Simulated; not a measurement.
## Single-point calculation of Sr8Ti9O24 (part 1 of 2)

- system: Sr8Ti9O24 (defect cell, 41 atoms in the cell)
- method: DFT, HSE06, PAW, plane waves (unnamed code)

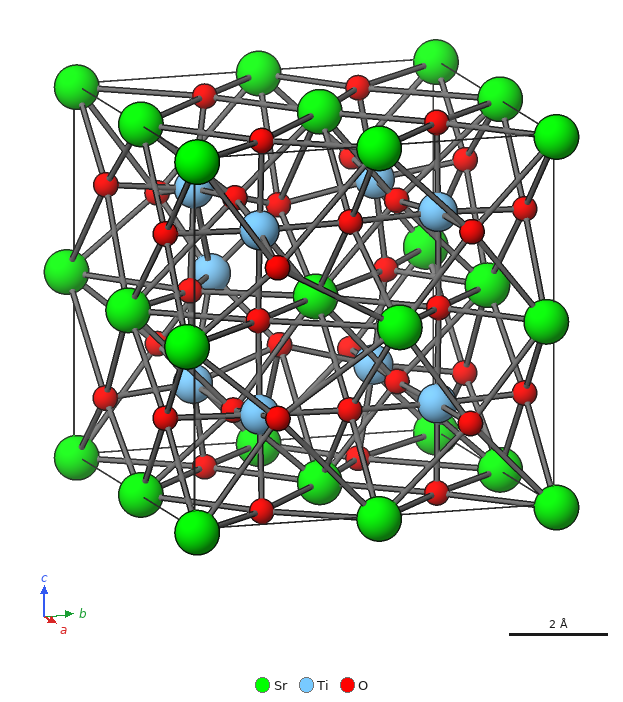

**Figure 1.** The structure as given in the input (ball-and-stick view of the cell of the calculation, seen slightly off an axis).

**Input file**
```yaml
crystal:
  lattice:
    - [7.782821, 0.000000, 0.000000]
    - [0.000000, 7.782821, 0.000000]
    - [0.000000, 0.000000, 7.782821]
  atoms:
    - { symbol: Sr, position: [0.011563, 0.003683, 0.992342] }
    - { symbol: Sr, position: [0.982077, 0.985378, 0.488854] }
    - { symbol: Sr, position: [0.000388, 0.513911, 0.992473] }
    - { symbol: Sr, position: [0.958494, 0.585479, 0.496227] }
    - { symbol: Sr, position: [0.522223, 0.011155, 0.994684] }
    - { symbol: Sr, position: [0.512277, 0.978953, 0.493009] }
    - { symbol: Sr, position: [0.516217, 0.511055, 0.993610] }
    - { symbol: Sr, position: [0.512166, 0.500871, 0.495188] }
    - { symbol: Ti, position: [0.276878, 0.238123, 0.229827] }
    - { symbol: Ti, position: [0.276587, 0.240942, 0.756785] }
    - { symbol: Ti, position: [0.252820, 0.748614, 0.241984] }
    - { symbol: Ti, position: [0.252562, 0.752623, 0.742842] }
    - { symbol: Ti, position: [0.764611, 0.260481, 0.243464] }
    - { symbol: Ti, position: [0.764059, 0.260341, 0.741187] }
    - { symbol: Ti, position: [0.744634, 0.761032, 0.235881] }
    - { symbol: Ti, position: [0.744984, 0.763237, 0.752481] }
    - { symbol: Ti, position: [0.133295, 0.336342, 0.492338] }
    - { symbol: O, position: [0.235203, 0.285072, 0.994237] }
    - { symbol: O, position: [0.256648, 0.704746, 0.993091] }
    - { symbol: O, position: [0.242835, 0.786617, 0.494727] }
    - { symbol: O, position: [0.809177, 0.251589, 0.992748] }
    - { symbol: O, position: [0.742742, 0.263892, 0.493057] }
    - { symbol: O, position: [0.742153, 0.761092, 0.993654] }
    - { symbol: O, position: [0.741480, 0.766526, 0.493669] }
    - { symbol: O, position: [0.020264, 0.225449, 0.286999] }
    - { symbol: O, position: [0.019863, 0.224778, 0.694013] }
    - { symbol: O, position: [0.002562, 0.767288, 0.233223] }
    - { symbol: O, position: [0.002100, 0.771997, 0.750572] }
    - { symbol: O, position: [0.330759, 0.212002, 0.493299] }
    - { symbol: O, position: [0.520670, 0.273235, 0.778202] }
    - { symbol: O, position: [0.501281, 0.730810, 0.247880] }
    - { symbol: O, position: [0.500880, 0.730227, 0.736827] }
    - { symbol: O, position: [0.277208, 0.994227, 0.207816] }
    - { symbol: O, position: [0.278506, 0.995415, 0.783251] }
    - { symbol: O, position: [0.234976, 0.493548, 0.308937] }
    - { symbol: O, position: [0.230878, 0.491356, 0.686213] }
    - { symbol: O, position: [0.741665, 0.005506, 0.246593] }
    - { symbol: O, position: [0.739780, 0.006171, 0.743411] }
    - { symbol: O, position: [0.773071, 0.508046, 0.240728] }
    - { symbol: O, position: [0.776286, 0.508950, 0.749178] }
    - { symbol: O, position: [0.520835, 0.268805, 0.205825] }
  symmetry: { detect: false }
kpoints:
  mp_grid: { grid: [1, 1, 1], shift: [0.25, 0.25, 0.25] }
hamiltonian:
  xc: hse06
scf:
  occupations: { method: fermi_dirac, width: 0.01 }
output:
  forces: true
  eigenvalues: true
  populations: true
  eigenstates: { kpoints: [[0.25, 0.25, 0.25]], e_range: [-6.0, 6.0], localisation: true }
```

Machine: 8 threads of Intel Xeon @ 2.50GHz, 14 GiB of memory available, shared host.

Command:
```bash
dft run in.yaml --threads 8 --pin off --max-ram 13300MiB --runs-dir r --events-out ev --progress --plain
```

**Log**
```
Pseudopotentials: kind: paw
Functional definition: HSE06
  parameter a = 0.25
  parameter omega = 0.11/bohr
  exchange = pbe_x - a*pbe_x_sr(omega) + a*exact_x_sr(omega)
  correlation = pbe_c
Crystal: 41 atoms, lattice volume = 471.423 Å³
Basis set: ecut = 420 eV, 9171 PW (Γ), exchange–correlation on 108×108×108 points (8 copies of the dense FFT grid, shifted against one another)
Bands: 207, of which v1, the nominal top of the filled ones, is band 166 counted from 1 (165 counted from 0)
Symmetry: 1 space group operations
k-points: 1
Non-local potential: Sr, projectors of the file, l = 0: 3, l = 1: 2, l = 2: 2
Non-local potential: Ti, projectors of the file, l = 0: 3, l = 1: 2, l = 2: 3, l = 3: 1
Non-local potential: O, projectors of the file, l = 0: 2, l = 1: 2, l = 2: 1
PAW form: soft (Blöchl's): semilocal exchange-correlation on the pseudo side does not see the compensation charge
PAW frozen core: Sr, regenerated for the run's functional, and the local potential with it (the file was generated under x = pbe(κ = 0.804, μ = 0.2195149727645171), c = pbe(β = 0.06672455060314922))
PAW frozen core: Ti, regenerated for the run's functional, and the local potential with it (the file was generated under x = pbe(κ = 0.804, μ = 0.2195149727645171), c = pbe(β = 0.06672455060314922))
PAW frozen core: O, regenerated for the run's functional, and the local potential with it (the file was generated under x = pbe(κ = 0.804, μ = 0.2195149727645171), c = pbe(β = 0.06672455060314922))
PAW one-centre angular grid: Sr, 110 points (default); XC on 64 Gauss nodes
PAW one-centre angular grid: Ti, 590 points (default); XC on 64 Gauss nodes
PAW one-centre angular grid: O, 110 points (default); XC on 96 Gauss nodes
Initial density: superposition of atomic densities (neutral atoms: chi_scale 0, normalization atom), corrected by the library's trained network
Initial wavefunctions: pseudopotential atomic-orbital guess
Functional: x = pbe(κ = 0.804, μ = 0.2195149727645171), c = pbe(β = 0.06672455060314922), warm-up for x = pbe(κ = 0.804, μ = 0.2195149727645171) + 0.25 (exact − pbe) at short range (hse, ω = 0.20786987370883472 Å⁻¹), c = pbe(β = 0.06672455060314922); HSE06 as pw.x's `hse` composes it (authors' and Libxc's form: `xc: wpbeh`)
SCF iter   1: F=—  HF=-64530.415829 eV  |F-HF|=—  |Δ(HF+E_count)|=         —  Δρ=1.48e-2  dr2=2.66e0  ethr=1.77e-3  ⟨swp⟩=20.0  Hψ=963  notcnv=0
preconditioner: auto → none  [insulator: Δε(μ)=0.172 eV  Ē_g=12.187 eV  σ=0.010 eV  W_gap=1.00  n_scr=146 (ndim 8)  ℏωp=26.7 eV  f_vac=0.000  D(μ)=0.07/eV (n_scr^D=0)]
SCF iter   2: F=—  HF=-64530.313520 eV  |F-HF|=—  |Δ(HF+E_count)|=   1.02e-1  Δρ=9.75e-3  dr2=7.09e-1  ethr=8.00e-4  ⟨swp⟩=7.0  Hψ=442  notcnv=0  defer=1
SCF iter   3: F=—  HF=-64530.292851 eV  |F-HF|=—  |Δ(HF+E_count)|=   2.07e-2  Δρ=5.07e-3  dr2=2.91e-1  ethr=2.14e-4  ⟨swp⟩=6.0  Hψ=428  notcnv=0
SCF iter   4: F=—  HF=-64530.284685 eV  |F-HF|=—  |Δ(HF+E_count)|=   8.17e-3  Δρ=1.70e-3  dr2=3.19e-2  ethr=8.77e-5  ⟨swp⟩=5.0  Hψ=422  notcnv=0  defer=1
SCF iter   5: F=—  HF=-64530.284407 eV  |F-HF|=—  |Δ(HF+E_count)|=   2.78e-4  Δρ=7.52e-4  dr2=3.87e-3  ethr=9.62e-6  ⟨swp⟩=8.0  Hψ=534  notcnv=0  defer=1
iter 6 solved again at ethr=1.05e-7 eV; its pass at ethr=1.17e-6 eV (dr2=3.49e-4 eV) is discarded
SCF iter   6: F=—  HF=-64530.284347 eV  |F-HF|=—  |Δ(HF+E_count)|=   6.03e-5  Δρ=2.45e-4  dr2=3.47e-4  ethr=1.05e-7  ⟨swp⟩=4.0  Hψ=769  notcnv=0  defer=1
SCF iter   7: F=—  HF=-64530.284331 eV  |F-HF|=—  |Δ(HF+E_count)|=   1.56e-5  Δρ=1.04e-4  dr2=9.35e-5  ethr=1.05e-7  ⟨swp⟩=3.0  Hψ=376  notcnv=0  defer=1
SCF iter   8: F=—  HF=-64530.284329 eV  |F-HF|=—  |Δ(HF+E_count)|=   1.70e-6  Δρ=3.35e-5  dr2=7.62e-6  ethr=2.82e-8  ⟨swp⟩=3.0  Hψ=376  notcnv=0
SCF iter   9: F=-64530.284330 eV  HF=-64530.284330 eV  |F-HF|=1.92e-7  |Δ(HF+E_count)|=   3.58e-7  Δρ=7.32e-6  dr2=2.39e-7  ethr=2.30e-9  ⟨swp⟩=5.0  Hψ=466  notcnv=0
SCF 1 stopped early in 9 iterations: F = -64530.284330 eV  dr2 = 2.39e-7
  greatest PAW one-centre occupation: 0.999 electrons in one spin orbital (limit 2), on the Ti atom at site 11 (counted from 0), in its partial waves of l = 0
Initial density: handed on by an earlier stage of this run
Initial wavefunctions: those handed on with the density
Functional: x = pbe(κ = 0.804, μ = 0.2195149727645171) + 0.25 (exact − pbe) at short range (hse, ω = 0.20786987370883472 Å⁻¹), c = pbe(β = 0.06672455060314922); HSE06 as pw.x's `hse` composes it (authors' and Libxc's form: `xc: wpbeh`)
Exchange kernel: α = 0.2500, screened, ω = 0.2079 Å⁻¹, Wigner–Seitz truncation, v(0) = 760.8953 eV·Å³, q-mesh 1×1×1, nearest image of the exchange supercell L = 7.78 Å, pair-density grid 40×40×40, without the augmentation charges, whose exchange is taken in its separable form (sized by the pseudopotential files, 54×54×54 at the most)
Frozen-core exchange: fock
SCF iter   1: F=—  HF=-64544.257541 eV  |F-HF|=—  |Δ(HF+E_count)|=         —  Δρ=2.72e-2  dr2=5.48e0  ethr=7.21e-10  ⟨swp⟩=16.0  Hψ=1772  notcnv=0
preconditioner: auto → none  [insulator: Δε(μ)=0.464 eV  Ē_g=15.071 eV  σ=0.010 eV  W_gap=1.00  n_scr=146 (ndim 8)  ℏωp=26.7 eV  f_vac=0.000  D(μ)=0.00/eV (n_scr^D=0)]
SCF iter   2: F=—  HF=-64545.921934 eV  |F-HF|=—  |Δ(HF+E_count)|=    1.66e0  Δρ=5.26e-2  dr2=3.71e1  ethr=7.21e-10  ⟨swp⟩=14.0  Hψ=1678  notcnv=0  recentre
SCF iter   3: F=—  HF=-64543.572162 eV  |F-HF|=—  |Δ(HF+E_count)|=    2.35e0  Δρ=2.06e-2  dr2=1.01e1  ethr=7.21e-10  ⟨swp⟩=14.0  Hψ=1656  notcnv=0
SCF iter   4: F=—  HF=-64543.040937 eV  |F-HF|=—  |Δ(HF+E_count)|=   5.31e-1  Δρ=6.59e-3  dr2=4.90e0  ethr=7.21e-10  ⟨swp⟩=10.0  Hψ=1402  notcnv=0
SCF iter   5: F=—  HF=-64543.016691 eV  |F-HF|=—  |Δ(HF+E_count)|=   2.42e-2  Δρ=4.70e-3  dr2=4.78e0  ethr=7.21e-10  ⟨swp⟩=10.0  Hψ=1264  notcnv=0
SCF iter   6: F=—  HF=-64542.998803 eV  |F-HF|=—  |Δ(HF+E_count)|=   1.79e-2  Δρ=2.39e-3  dr2=4.69e0  ethr=7.21e-10  ⟨swp⟩=8.0  Hψ=1099  notcnv=0
SCF iter   7: F=—  HF=-64542.995653 eV  |F-HF|=—  |Δ(HF+E_count)|=   3.15e-3  Δρ=1.61e-3  dr2=2.27e-2  ethr=7.21e-10  ⟨swp⟩=8.0  Hψ=1079  notcnv=0
SCF iter   8: F=—  HF=-64542.993144 eV  |F-HF|=—  |Δ(HF+E_count)|=   2.51e-3  Δρ=6.43e-4  dr2=2.65e-3  ethr=7.21e-10  ⟨swp⟩=7.0  Hψ=952  notcnv=0
hybrid outer 1: dexx = +1.945e-1 eV, tail = 8.61e-2 eV
preconditioner: auto → none  [insulator: Δε(μ)=0.429 eV  Ē_g=14.534 eV  σ=0.010 eV  W_gap=1.00  n_scr=146 (ndim 8)  ℏωp=26.7 eV  f_vac=0.000  D(μ)=0.00/eV (n_scr^D=0)]
hybrid outer 2: dexx = +9.098e-3 eV, tail = 2.09e-3 eV, Δε = 9.11e-2 eV (about 1.08e-2 eV left of the loop's levels), ΔF = 1.41e-1 eV/Å (tail 1.00e-1)
preconditioner: auto → none  [insulator: Δε(μ)=0.429 eV  Ē_g=14.486 eV  σ=0.010 eV  W_gap=1.00  n_scr=146 (ndim 8)  ℏωp=26.7 eV  f_vac=0.000  D(μ)=0.00/eV (n_scr^D=0)]
Mixer restart at iter 10: flushing history
Mixer restart at iter 21: flushing history
Mixer restart at iter 30: flushing history
Mixer restart at iter 32: flushing history
SCF 4 converged in 35 iterations: F = -64543.223320 eV  dr2 = 9.79e-11
  Residual-converged pass: ⟨swp⟩=3.0  Hψ=462  notcnv=0  max |occ|·‖R‖ = 8.6e-7 eV (tolerance 1.1e-6 eV)  dr2=1.04e-10  dr2_onsite=4.51e-11  max |Δocc| = 1.4e-18
hybrid outer 3: dexx = +7.859e-4 eV, tail = 5.58e-7 eV, Δε = 1.53e-2 eV (about 4.87e-4 eV left of the loop's levels), ΔF = 4.56e-2 eV/Å (tail 3.58e-3)
```

The HSE06 single point behind this (41 atoms in its input) needed 2.4 min of wall time on 8 threads of Intel Xeon Platinum 8259CL. The machine was shared, and the unnamed code was a development build.
